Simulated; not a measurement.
# Counting the atoms in a cell of NaI

NaI in the cubic space group Pm3̄m, a = 3.989 Å. Cell and atoms were relaxed with PBEsol.

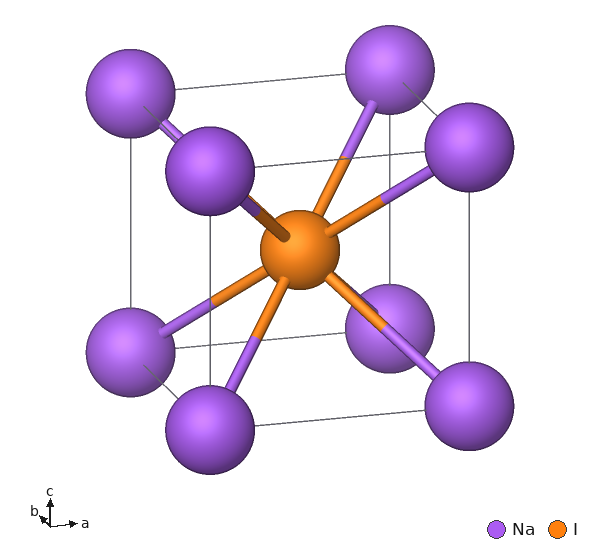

The picture shows more atoms than one cell owns: a corner is shared by eight cells, an edge by four and a face by two. That gives:

```
element        place  drawn  share of each  atoms
     Na  at a corner      8            1/8      1
      I       inside      1              1      1
```

So the cell holds 1 Na and 1 I, which is one formula unit of NaI.

Its volume is 63.46 Å³ and the atoms in it weigh 149.89 u, so the density is 149.89 × 1.6605 / 63.46 = 3.92 g/cm³.

The structure was constructed for the calculation and doesn't come from an experiment.

The run (cell relaxation, PBEsol, NaI, 2 atoms, k-mesh 6×6×6, cutoff 420 eV) took 2 s on 4 threads of Intel Xeon Platinum 8375C at 2.90GHz (Ice Lake), shared host.
